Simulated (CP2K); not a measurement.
# C2H4Si (ethynylsilane) at HF/STO-3G

What is the vertical singlet–triplet gap of C2H4Si (ethynylsilane) at HF/STO-3G? 

The calculation is run with CP2K 2026.2.

8 further runs of the same task are left out: 6 that didn't finish, 2 set aside as unsound or not needed.

### Step 1. The system as given

The species is C2H4Si (7 atoms), meant as a singlet with charge 0. As SMILES, `C#C[SiH3]`. The shape is that of a PBE0-D4/def2-TZVP optimisation.

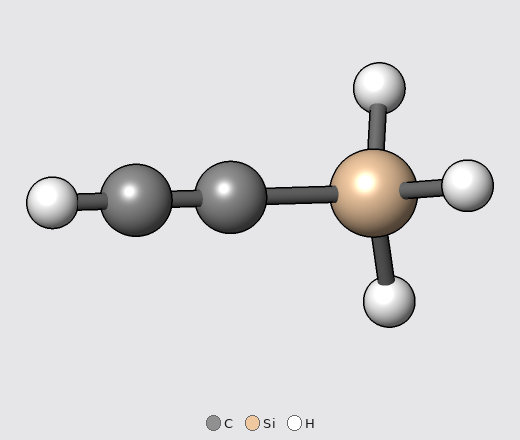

The structure, seen from a chosen angle (carbon grey, silicon light orange, hydrogen white).

### Step 2. A single-point energy at HF/STO-3G

The input, molecule.inp:

```
&GLOBAL
   PROJECT_NAME molecule
   RUN_TYPE ENERGY
   PRINT_LEVEL MEDIUM
&END GLOBAL

&FORCE_EVAL
   METHOD Quickstep
   &DFT
      BASIS_SET_FILE_NAME ./sto_3g.basis
      POTENTIAL_FILE_NAME POTENTIAL
      # Quickstep
      &QS
         METHOD GAPW
         EPS_DEFAULT 1.0E-10
      &END QS
      # plane-wave cutoff in Ry
      &MGRID
         CUTOFF 280
         REL_CUTOFF 50
         NGRIDS 4
      &END MGRID
      # no periodic images
      &POISSON
         PERIODIC NONE
         POISSON_SOLVER MULTIPOLE
      &END POISSON
      # SCF settings
      &SCF
         SCF_GUESS ATOMIC
         EPS_SCF 1.0E-07
         MAX_SCF 100
         ADDED_MOS 3
         &DIAGONALIZATION
            ALGORITHM STANDARD
         &END DIAGONALIZATION
         &MIXING
            METHOD DIRECT_P_MIXING
            ALPHA 0.4
         &END MIXING
      &END SCF
      # exchange and correlation
      &XC
         &XC_FUNCTIONAL NONE
         &END XC_FUNCTIONAL
         # exact exchange
         &HF
            FRACTION 1
            &SCREENING
               EPS_SCHWARZ 1.0E-10
            &END SCREENING
            &MEMORY
               MAX_MEMORY 1050
            &END MEMORY
         &END HF
      &END XC
      # extra output
      &PRINT
         &MOMENTS
            PERIODIC F
            REFERENCE COM
            MAX_MOMENT 1
         &END MOMENTS
         &MO ON
            ENERGIES T
            OCCUPATION_NUMBERS T
            NDIGITS 6
            &EACH
               QS_SCF 0
            &END EACH
            ADD_LAST NUMERIC
         &END MO
         &LOWDIN ON
         &END LOWDIN
         &HIRSHFELD OFF
         &END HIRSHFELD
         &MO_MOLDEN ON
            NDIGITS 8
         &END MO_MOLDEN
      &END PRINT
   &END DFT
   &SUBSYS
      &CELL
         ABC 9.7 11.7 9.4
         PERIODIC NONE
      &END CELL
      &COORD
         C     -0.580700    -1.871400     0.172200
         C     -0.218500    -0.726500     0.062400
         Si     0.329800     1.004300    -0.103800
         H     -0.901000    -2.883500     0.269300
         H     -0.094500     1.528300    -1.425000
         H     -0.281700     1.818100     0.974900
         H      1.807900     1.062900     0.004400
      &END COORD
      &TOPOLOGY
         &CENTER_COORDINATES
         &END CENTER_COORDINATES
      &END TOPOLOGY
      &KIND C
         BASIS_SET STO-3G
         POTENTIAL ALL
         LEBEDEV_GRID 194
         RADIAL_GRID 100
      &END KIND
      &KIND Si
         BASIS_SET STO-3G
         POTENTIAL ALL
         LEBEDEV_GRID 194
         RADIAL_GRID 100
      &END KIND
      &KIND H
         BASIS_SET STO-3G
         POTENTIAL ALL
         LEBEDEV_GRID 194
         RADIAL_GRID 100
      &END KIND
   &END SUBSYS
&END FORCE_EVAL
```

Command:

```console
$ OMP_NUM_THREADS=1 cp2k.psmp molecule.inp > molecule.out
```

What it wrote:

```text
CP2K| version string:                                       CP2K version 2026.2
[...]
 GLOBAL| Method name                                                        CP2K
[...]
 GLOBAL| Run type                                                         ENERGY
[...]
 DFT| Spin restricted Kohn-Sham (RKS) calculation                            RKS
 DFT| Multiplicity                                                             1
[...]
 DFT| Charge                                                                   0
[...]
 QS| Method:                                                                GAPW
[...]
 QS| Density cutoff [a.u.]:                                                140.0
[...]
 QS| Relative density cutoff [a.u.]:                                        25.0
[...]
                             - Atoms:                                          7
[...]
                             - Spherical basis functions:                     23
[...]
 Number of electrons:                                                         30
[...]
     1 P_Mix/Diag. 0.40E+00    0.6     1.25762120      -362.0033369438 -3.62E+02
[...]
    15 DIIS/Diag.  0.88E-07    0.2     0.00000002      -362.6564322657 -7.96E-13
  *** SCF run converged in    15 steps ***
[...]
  Overlap energy of the core charge distribution:               0.00006263004857
  Self energy of the core charge distribution:               -189.52779631830754
  Core Hamiltonian energy:                                   -168.96342920285065
  Hartree energy:                                              50.77060969699998
  Exchange-correlation energy:                                  0.00000000000000
  Hartree-Fock Exchange energy:                               -32.24432855182764
[...]
                     Mulliken Population Analysis
 #  Atom  Element  Kind  Atomic population                           Net charge
       1     C        1          6.131413                             -0.131413
       2     C        1          6.260521                             -0.260521
       3     Si       2         13.268644                              0.731356
       4     H        3          0.904532                              0.095468
       5     H        3          1.144980                             -0.144980
       6     H        3          1.145148                             -0.145148
       7     H        3          1.144762                             -0.144762
 # Total charge                             30.000000                  0.000000
[...]
  Dipole moment [Debye]
    X=  0.1325175E+00 Y=  0.4120464E+00 Z= -0.4003355E-01  Total=      0.4346789
 ENERGY| Total FORCE_EVAL ( QS ) energy [hartree]           -362.656432265650778
[...]
```

It took 5.1 s on 1 thread of Arm Neoverse V1, shared host; peak memory 0.53 GiB.

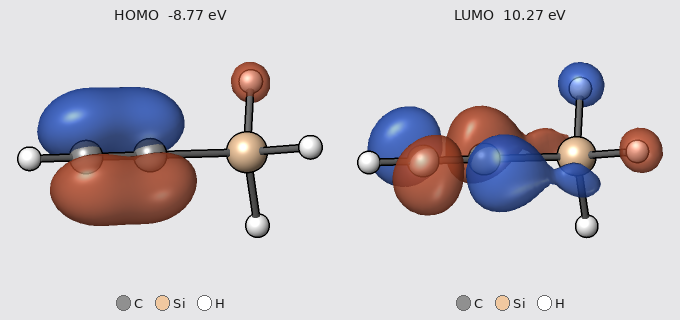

Frontier orbitals of this run, surfaces at ±0.2 Å^-3/2.

### Step 3. The triplet

The input, calc.inp:

```
&global
    project_name calc
    run_type ENERGY
    print_level MEDIUM
&end global
&force_eval
    method Quickstep
    &dft
        basis_set_file_name ./sto_3g.basis
        potential_file_name POTENTIAL
        charge 0
        multiplicity 3
        spin_polarized T
        &qs
            method GAPW
            eps_default 1.0E-10
        &end qs
        ! real-space grids
        &mgrid
            cutoff 280
            rel_cutoff 50
            ngrids 4
        &end mgrid
        &poisson
            periodic NONE
            poisson_solver MULTIPOLE
        &end poisson
        &scf
            scf_guess ATOMIC
            eps_scf 1.0E-06
            max_scf 40
            &ot ON
                minimizer DIIS
                preconditioner FULL_ALL
            &end ot
            &outer_scf
                eps_scf 1.0E-06
                max_scf 8
            &end outer_scf
        &end scf
        ! exchange and correlation
        &xc
            &xc_functional NONE
            &end xc_functional
            &hf
                fraction 1
                &screening
                    eps_schwarz 1.0E-10
                    screen_on_initial_p F
                &end screening
                &interaction_potential
                    potential_type COULOMB
                &end interaction_potential
                &memory
                    max_memory 1050
                &end memory
            &end hf
        &end xc
        ! extra output
        &print
            &moments
                periodic F
                reference COM
                max_moment 1
            &end moments
            &mo_cubes
                nlumo 1
                nhomo -1
                write_cube F
            &end mo_cubes
            &lowdin ON
            &end lowdin
            &hirshfeld OFF
            &end hirshfeld
        &end print
    &end dft
    &subsys
        &cell
            abc [angstrom] 9.7 11.7 9.4
            periodic NONE
        &end cell
        &coord
            C     -0.580700    -1.871400     0.172200
            C     -0.218500    -0.726500     0.062400
            Si     0.329800     1.004300    -0.103800
            H     -0.901000    -2.883500     0.269300
            H     -0.094500     1.528300    -1.425000
            H     -0.281700     1.818100     0.974900
            H      1.807900     1.062900     0.004400
        &end coord
        &topology
            &center_coordinates
            &end center_coordinates
        &end topology
        &kind C
            basis_set STO-3G
            potential ALL
            lebedev_grid 194
            radial_grid 100
        &end kind
        &kind Si
            basis_set STO-3G
            potential ALL
            lebedev_grid 194
            radial_grid 100
        &end kind
        &kind H
            basis_set STO-3G
            potential ALL
            lebedev_grid 194
            radial_grid 100
        &end kind
    &end subsys
&end force_eval
```

Command:

```console
$ OMP_NUM_THREADS=1 cp2k.psmp -i calc.inp > calc.out 2>&1
```

What it wrote:

```text
CP2K| version string:                                       CP2K version 2026.2
[...]
 GLOBAL| Method name                                                        CP2K
[...]
 GLOBAL| Run type                                                         ENERGY
[...]
 DFT| Spin unrestricted (spin-polarized) Kohn-Sham calculation               UKS
 DFT| Multiplicity                                                             3
[...]
 DFT| Charge                                                                   0
[...]
 QS| Method:                                                                GAPW
[...]
 QS| Density cutoff [a.u.]:                                                140.0
[...]
 QS| Relative density cutoff [a.u.]:                                        25.0
[...]
                             - Atoms:                                          7
[...]
                             - Spherical basis functions:                     23
[...]
 Number of electrons:                                                         16
[...]
     1 OT DIIS     0.15E+00    0.7     0.33048110      -343.4836523532 -3.43E+02
[...]
    18 OT DIIS     0.15E+00    0.4     0.00000061      -362.4473167963 -2.02E-09
  *** SCF run converged in    18 steps ***
[...]
  Overlap energy of the core charge distribution:               0.00006263004857
  Self energy of the core charge distribution:               -189.52779631830754
  Core Hamiltonian energy:                                   -168.42928222067246
  Hartree energy:                                              50.52278941840201
  Exchange-correlation energy:                                  0.00000000000000
  Hartree-Fock Exchange energy:                               -32.38982920336463
[...]
                     Mulliken Population Analysis
 #  Atom  Element  Kind  Atomic population (alpha,beta) Net charge  Spin moment
       1     C        1         3.641078     2.481844    -0.122922     1.159234
       2     C        1         3.637698     2.606365    -0.244063     1.031333
       3     Si       2         6.557470     6.712208     0.730322    -0.154738
       4     H        3         0.392650     0.511623     0.095727    -0.118972
       5     H        3         0.595997     0.558228    -0.154225     0.037769
       6     H        3         0.601177     0.554260    -0.155437     0.046917
       7     H        3         0.573930     0.575471    -0.149401    -0.001541
 # Total charge and spin       16.000000    14.000000    -0.000000     2.000000
[...]
  Dipole moment [Debye]
    X=  0.7651534E-01 Y=  0.1253497E+00 Z= -0.1544833E-01  Total=      0.1476678
[...]
 HOMO - LUMO gap [eV] :   13.222746
 ENERGY| Total FORCE_EVAL ( QS ) energy [hartree]           -362.447316796333610
[...]
```

Wall time 24 s (1 thread of Arm Neoverse V1, shared host); peak memory 0.55 GiB.

### Step 4. What came out

At HF/STO-3G:

| quantity | value |
| --- | --- |
| singlet: total energy | -362.65643 Eh |
| singlet: dipole moment | 0.43 D |
| singlet: HOMO energy | -8.77 eV |
| singlet: LUMO energy | 10.27 eV |
| singlet: HOMO–LUMO gap | 19.04 eV |
| triplet: total energy | -362.44732 Eh |
| triplet: dipole moment | 0.15 D |
| triplet: HOMO energy (highest over α and β) | -3.17 eV |
| triplet: LUMO energy (lowest over α and β) | 5.00 eV |
| triplet: ⟨S²⟩ | 2.021 |
| vertical energy of the triplet above the singlet | 5.690 eV |

What this shows: At this shape the triplet lies 5.69 eV (131 kcal/mol) above the singlet. In a minimal basis such a difference can be off by several eV, whatever the method.
